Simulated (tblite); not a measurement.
**GFN1-xTB run of BSiP2H7 (SMILES [SiH3]PBP)**

Aim: the energy difference between two shapes of BSiP2H7 at GFN1-xTB, from 2 runs. 

Program for the calculation: tblite 0.8.0.

4 further runs of the same task are left out: 4 set aside as unsound or not needed.

## Step 1: The system as given

The species is BSiP2H7 (11 atoms), meant as a singlet with charge 0. As SMILES, `[SiH3]PBP`. The shape is that of a GFN2-xTB optimisation. This is one conformer, not always the lowest.

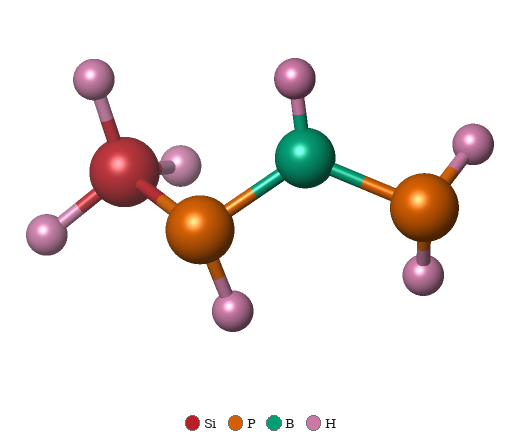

The structure, seen from a chosen angle (silicon red, phosphorus orange, boron teal, hydrogen pink).

## Step 2: Energy and gradient at GFN1-xTB

The input, geom.xyz:

```xyz
11

Si    -1.988370     0.666390    -0.175570
P     -0.623480    -0.764810     0.844930
B      1.030540     0.041180     0.723120
P      2.567040    -0.851870     0.128570
H     -3.276980    -0.020460    -0.251250
H     -2.048820     1.854880     0.673790
H     -1.552890     1.047460    -1.525760
H     -0.550530    -1.755220    -0.116590
H      1.159800     1.078070     1.257240
H      3.187810     0.178800    -0.546280
H      2.095890    -1.474420    -1.012190
```

The input, run.py:

```python
import json
import numpy as np
from tblite.interface import Calculator
from tblite.interface import symbols_to_numbers

symbols = list(map(str, np.loadtxt("geom.xyz", skiprows=2, usecols=0, dtype=str, ndmin=1)))
numbers = np.array(symbols_to_numbers(symbols))
positions = np.loadtxt("geom.xyz", skiprows=2, usecols=(1, 2, 3), ndmin=2) / 0.52917721

calc = Calculator("GFN1-xTB", numbers, positions, charge=0, uhf=0)
calc.set("verbosity", 0)
wfn = calc.singlepoint()

print(f"total energy: {wfn.get('energy') * 2625.4996:.8f} kJ/mol")
eps = np.atleast_2d(wfn.get("orbital-energies")) * 27.211386
occ = np.atleast_2d(wfn.get("orbital-occupations"))
filled = occ.sum(axis=0) if eps.shape[0] == 1 else occ[0]
homo = np.nonzero(filled > 0.5)[0].max()
print("  MO   occupation   energy/eV")
for i in range(max(0, homo - 4), min(eps.shape[1], homo + 5)):
    print(f"{i + 1:4d} {filled[i]:10.4f} {eps[0, i]:12.4f}")
mu = wfn.get("dipole") * 2.541746
print(f"dipole: {np.linalg.norm(mu):.4f} D, components " + " ".join(f"{c:.4f}" for c in mu))
q = wfn.get("charges")
g = wfn.get("gradient")
print("atom     charge      dE/dx        dE/dy        dE/dz   (Eh/bohr)")
for i, s in enumerate(symbols):
    print(f"{s:<2}{i + 1:<3} {q[i]:9.4f} {g[i, 0]:12.7f} {g[i, 1]:12.7f} {g[i, 2]:12.7f}")
print(f"gradient norm {np.linalg.norm(g):.6f} Eh/bohr")
out = {k: np.asarray(wfn.get(k)).tolist() for k in ("energy", "gradient", "charges", "dipole", "orbital-energies", "orbital-occupations")}
out.update(symbols=symbols, positions=(positions * 0.529177210903).tolist())
json.dump(out, open("results.json", "w"))
```

Command:

```
python run.py
```

The program printed:

```text
total energy: -32218.13959314 kJ/mol
  MO   occupation   energy/eV
   8     2.0000     -12.7607
   9     2.0000     -12.4736
  10     2.0000     -11.7520
  11     2.0000     -11.2267
  12     2.0000     -10.5653
  13     0.0000      -7.4735
  14     0.0000      -5.4162
  15     0.0000      -5.3642
  16     0.0000      -5.0351
dipole: 1.7268 D, components -0.3815 0.3568 -1.6459
atom     charge      dE/dx        dE/dy        dE/dz   (Eh/bohr)
Si1      0.2165   -0.0117359    0.0098860   -0.0052039
P 2     -0.0826    0.0217292   -0.0029904   -0.0022470
B 3      0.1413   -0.0043403   -0.0053231    0.0111662
P 4     -0.0802   -0.0116051    0.0089144   -0.0043576
H 5     -0.0695   -0.0009454   -0.0051489    0.0013234
H 6     -0.0667    0.0028403    0.0018750    0.0037878
H 7     -0.0719    0.0051269   -0.0011685   -0.0035343
H 8      0.0411   -0.0012807    0.0048889    0.0029593
H 9     -0.0790   -0.0020164   -0.0075684   -0.0080086
H 10     0.0296   -0.0004887   -0.0036827    0.0019083
H 11     0.0214    0.0027161    0.0003177    0.0022065
gradient norm 0.037927 Eh/bohr
```

Run time: 0.1 s. Hardware: 1 thread of Intel Xeon 6975P-C (Granite Rapids), shared host.

## Step 3: The distorted shape: the polarisability at GFN1-xTB

The input, molecule.sdf:

```

     RDKit          3D

 11 10  0  0  0  0  0  0  0  0999 V2000
   -1.9740    0.6936   -0.1094 Si  0  0  0  0  0  4  0  0  0  0  0  0
   -0.6385   -0.8088    0.9241 P   0  0  0  0  0  0  0  0  0  0  0  0
    0.9821    0.0447    0.7021 B   0  0  0  0  0  0  0  0  0  0  0  0
    2.5822   -0.9084    0.1746 P   0  0  0  0  0  0  0  0  0  0  0  0
   -3.2841    0.0607   -0.2063 H   0  0  0  0  0  0  0  0  0  0  0  0
   -2.0469    1.8473    0.6921 H   0  0  0  0  0  0  0  0  0  0  0  0
   -1.5260    0.9399   -1.4713 H   0  0  0  0  0  0  0  0  0  0  0  0
   -0.4711   -1.7800   -0.1561 H   0  0  0  0  0  0  0  0  0  0  0  0
    1.1287    1.0852    1.2384 H   0  0  0  0  0  0  0  0  0  0  0  0
    3.1585    0.2136   -0.5610 H   0  0  0  0  0  0  0  0  0  0  0  0
    2.1376   -1.4897   -0.9765 H   0  0  0  0  0  0  0  0  0  0  0  0
  2  1  1  0
  3  2  1  0
  4  3  1  0
  5  1  1  0
  6  1  1  0
  7  1  1  0
  8  2  1  0
  9  3  1  0
 10  4  1  0
 11  4  1  0
M  END
$$$$
```

The input, job.py:

```python
import json
import numpy as np
from tblite.interface import Calculator
from tblite.library import ffi
from rdkit import Chem

mol = Chem.MolFromMolFile("molecule.sdf", removeHs=False, sanitize=False)
symbols = [a.GetSymbol() for a in mol.GetAtoms()]
numbers = np.array([a.GetAtomicNum() for a in mol.GetAtoms()])
positions = mol.GetConformer().GetPositions() / 0.52917721

def dipole(field):
    calculator = Calculator("GFN1-xTB", numbers, positions, charge=0, uhf=0)
    calculator.set("verbosity", 0)
    calculator.set("accuracy", 0.01)
    calculator.set("guess", 0)  # sad
    calculator.add("electric-field", ffi.new("double[3]", list(field)))
    return calculator.singlepoint()

F = 0.001  # field step, atomic units
sp = dipole([0.0, 0.0, 0.0])
alpha = np.array([(dipole(F * v).get('dipole') - dipole(-F * v).get('dipole')) / (2 * F) for v in np.eye(3)])
print(f"E = {sp.get('energy'):.8f} Eh")
print("polarizability tensor (bohr^3)")
for row in alpha:
    print("".join(f"{v:12.4f}" for v in row))
w = np.linalg.eigvalsh((alpha + alpha.T) / 2)
print("principal values", np.round(w, 3), " isotropic %.3f" % w.mean())
out = {k: np.asarray(sp.get(k)).tolist() for k in ("energy", "gradient", "charges", "dipole", "orbital-energies", "orbital-occupations")}
out.update(symbols=symbols, positions=(positions * 0.529177210903).tolist(), alpha=alpha.tolist())
json.dump(out, open("results.json", "w"))
```

Command:

```
python job.py
```

The program printed:

```text
E = -12.26617639 Eh
polarizability tensor (bohr^3)
    150.3063     -9.0466     -0.3810
     -9.0454    110.6600     -0.8535
     -0.3811     -0.8532     98.1500
principal values [ 98.071 108.772 152.273]  isotropic 119.705
```

Run time: 0.16 s. Hardware: 1 thread of Intel Xeon 6975P-C (Granite Rapids), shared host.

## Step 4: Summary of results

Level: GFN1-xTB.

```
                                   quantity         value
                  first shape: total energy  -12.27124 Eh
                 first shape: dipole moment        1.73 D
                   first shape: HOMO energy     -10.57 eV
                   first shape: LUMO energy      -7.47 eV
                 first shape: HOMO–LUMO gap       3.09 eV
      first shape: largest force on an atom    1.134 eV/Å
              distorted shape: total energy  -12.26618 Eh
             distorted shape: dipole moment        1.60 D
               distorted shape: HOMO energy     -10.72 eV
               distorted shape: LUMO energy      -7.60 eV
             distorted shape: HOMO–LUMO gap       3.12 eV
  distorted shape: largest force on an atom    1.902 eV/Å
distorted shape: mean static polarisability   119.7 bohr³
     energy change with the atoms displaced      0.138 eV
```

**Reading.** With the atoms displaced the energy rises by 0.14 eV (3.2 kcal/mol). The first shape isn't relaxed at this level, so the change isn't measured from a minimum. The largest force (first shape) is 1.13 eV/Å: the shape isn't a stationary point for this species at this level.
